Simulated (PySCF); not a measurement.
# Run report: C6H3F3O, NMR shielding calculation

System: C6H3F3O, SMILES O=C(C=C1C=C1)C(F)(F)F.
Method: GIAO PBE0/def2-SVP NMR shielding, non-relativistic, gas phase (PySCF 2.14.0).

The geometry comes from this level: GFN2-xTB. Figures and captions count atoms from 1; the log counts them from 0 in places.

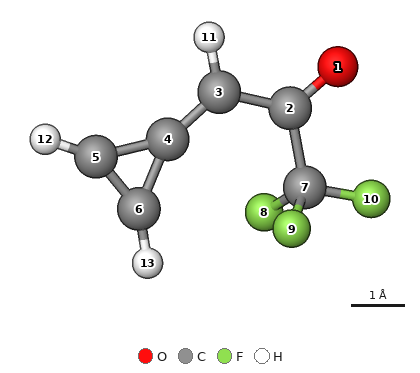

Fig. 1: The structure as given in the input (ball-and-stick view, seen at a tilt; atoms are numbered from 1 in the order of the input). Bond lengths as drawn: C–C 1.33 to 1.56 Å, C–F 1.33 to 1.35 Å, C–H 1.06 to 1.08 Å and C–O 1.21 Å.

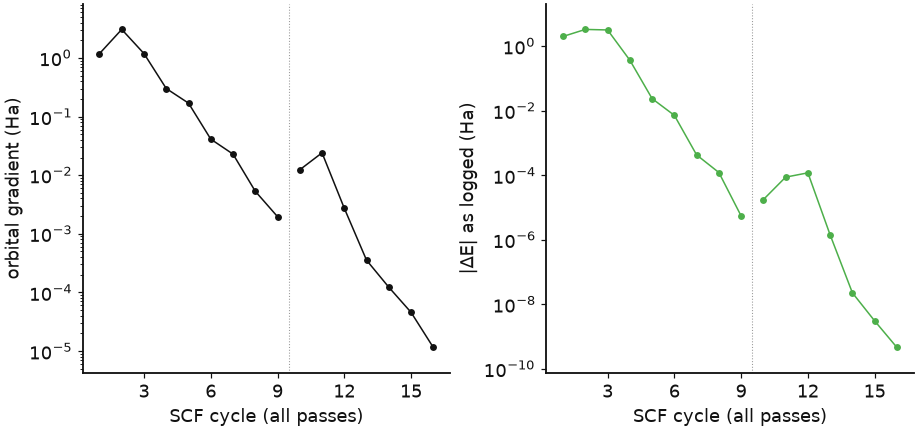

Fig. 2: Convergence of the self-consistent field: orbital gradient and size of the energy change against the SCF cycle. The dotted line marks the change from a coarse to the final integration grid. The first 9 cycles use a coarse grid, the final grid takes over at cycle 10, and the field converges after 16 cycles in all.

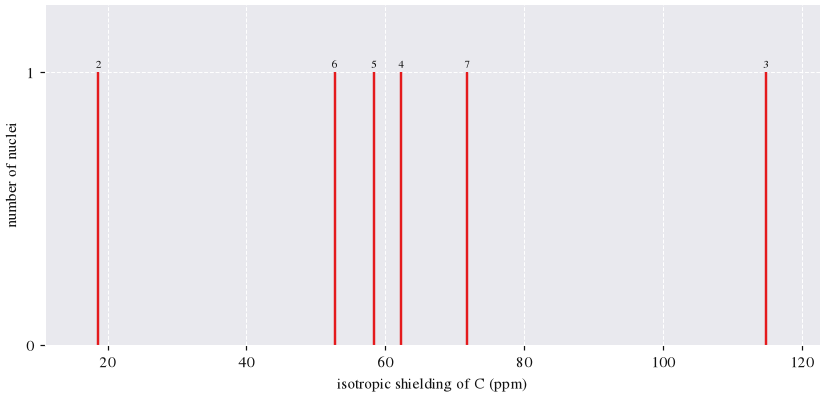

Fig. 3: Isotropic shieldings of the carbon nuclei in this fixed geometry, labelled by atom number; shielding grows to the right, so chemical shift grows to the left. The least shielded is C2 (18.6 ppm), the most shielded C3 (114.9 ppm).

The input that produced these results follows, with the program's output.

Input
```
{"job": {"kind": "nmr", "xc": "PBE0", "basis": "def2-SVP", "pop": false}, "charge": 0, "multiplicity": 1}
O     -2.418795     0.847754     1.412973
C     -1.412036     0.426361     0.894799
C     -0.132333     1.074977     0.875708
C      0.963627     0.581641     0.292133
C      2.349401     0.687461    -0.051407
C      1.693324    -0.402410    -0.450044
C     -1.467503    -0.953226     0.167640
F     -0.605883    -1.843506     0.701228
F     -1.137756    -0.853838    -1.136542
F     -2.676039    -1.503889     0.220787
H     -0.093477     2.029703     1.380382
H      3.251221     1.248855    -0.008803
H      1.681861    -1.339398    -0.952357
```

The first line tells a small driver script what to run in PySCF; the rest is the geometry in Å.

Command:
```bash
OMP_NUM_THREADS=1 python <driver script> task.json out
```

What the program printed
```
coarse grid: 12720 points
cycle   1  E = -603.6367623013  dE =  2.008e+00  |g| = 1.186e+00  |ddm| = 4.330e+00
cycle   2  E = -600.3278654403  dE =  3.309e+00  |g| = 3.070e+00  |ddm| = 3.775e+00
cycle   3  E = -603.5146328696  dE = -3.187e+00  |g| = 1.188e+00  |ddm| = 3.606e+00
cycle   4  E = -603.8827771629  dE = -3.681e-01  |g| = 3.011e-01  |ddm| = 1.092e+00
cycle   5  E = -603.9065155924  dE = -2.374e-02  |g| = 1.695e-01  |ddm| = 4.245e-01
cycle   6  E = -603.9137132935  dE = -7.198e-03  |g| = 4.122e-02  |ddm| = 2.012e-01
cycle   7  E = -603.9141412580  dE = -4.280e-04  |g| = 2.287e-02  |ddm| = 6.001e-02
cycle   8  E = -603.9142631453  dE = -1.219e-04  |g| = 5.317e-03  |ddm| = 2.517e-02
cycle   9  E = -603.9142686496  dE = -5.504e-06  |g| = 1.959e-03  |ddm| = 6.978e-03
final grid: 129384 points
cycle  10  E = -604.0043900326  dE = -1.768e-05  |g| = 1.236e-02  |ddm| = 3.728e-02
cycle  11  E = -604.0043024219  dE =  8.761e-05  |g| = 2.405e-02  |ddm| = 3.450e-02
cycle  12  E = -604.0044215705  dE = -1.191e-04  |g| = 2.727e-03  |ddm| = 2.524e-02
cycle  13  E = -604.0044229912  dE = -1.421e-06  |g| = 3.540e-04  |ddm| = 2.679e-03
cycle  14  E = -604.0044230140  dE = -2.280e-08  |g| = 1.225e-04  |ddm| = 4.282e-04
cycle  15  E = -604.0044230171  dE = -3.082e-09  |g| = 4.562e-05  |ddm| = 1.539e-04
cycle  16  E = -604.0044230176  dE = -4.636e-10  |g| = 1.149e-05  |ddm| = 5.132e-05
converged SCF energy = -604.0044230176

GIAO shielding tensors (ppm)
atom      isotropic    diamagn.    paramagn.     s11        s22        s33       span
  0 O     -222.992     388.540    -611.532   -746.944   -302.156    380.123   1127.067
  1 C       18.637     257.329    -238.692    -69.904     26.108     99.707    169.611
  2 C      114.904     255.019    -140.114     67.568    108.209    168.936    101.368
  3 C       62.275     250.129    -187.854    -53.116     18.583    221.358    274.474
  4 C       58.310     257.011    -198.700    -49.688     21.482    203.137    252.825
  5 C       52.684     251.280    -198.596    -54.090     13.071    199.070    253.160
  6 C       71.755     247.689    -175.934     59.829     61.904     93.533     33.704
  7 F      276.982     476.155    -199.173    201.061    278.105    351.779    150.718
  8 F      277.043     477.826    -200.783    201.102    278.260    351.766    150.664
  9 F      291.864     460.587    -168.723    219.214    305.409    350.970    131.756
 10 H       26.623      32.151      -5.528     23.163     27.895     28.811      5.648
 11 H       23.431      32.380      -8.949     21.118     24.467     24.706      3.588
 12 H       23.093      31.816      -8.723     19.364     23.461     26.455      7.091
```

Key numbers

```json
{"quantity": "outcome", "value": "converged"}
{"quantity": "total energy", "value": "−604.004423 hartree"}
{"quantity": "HOMO", "value": "−7.18 eV"}
{"quantity": "LUMO", "value": "−1.52 eV"}
{"quantity": "dipole moment", "value": "6.27 D"}
{"quantity": "isotropic shielding, O", "value": "−223.0 ppm"}
{"quantity": "isotropic shielding, C", "value": "18.6 to 114.9 ppm"}
{"quantity": "isotropic shielding, F", "value": "277.0 to 291.9 ppm"}
{"quantity": "isotropic shielding, H", "value": "23.1 to 26.6 ppm"}
{"quantity": "hardware", "value": "1 CPU thread, shared host"}
{"quantity": "wall time", "value": "20 s"}
{"quantity": "peak memory", "value": "0.74 GiB"}
```

Notes

Settings chosen away from the usual ones: PBE0/def2-SVP.

Hardware used: one thread of Arm Neoverse V1. The machine was shared with other jobs.
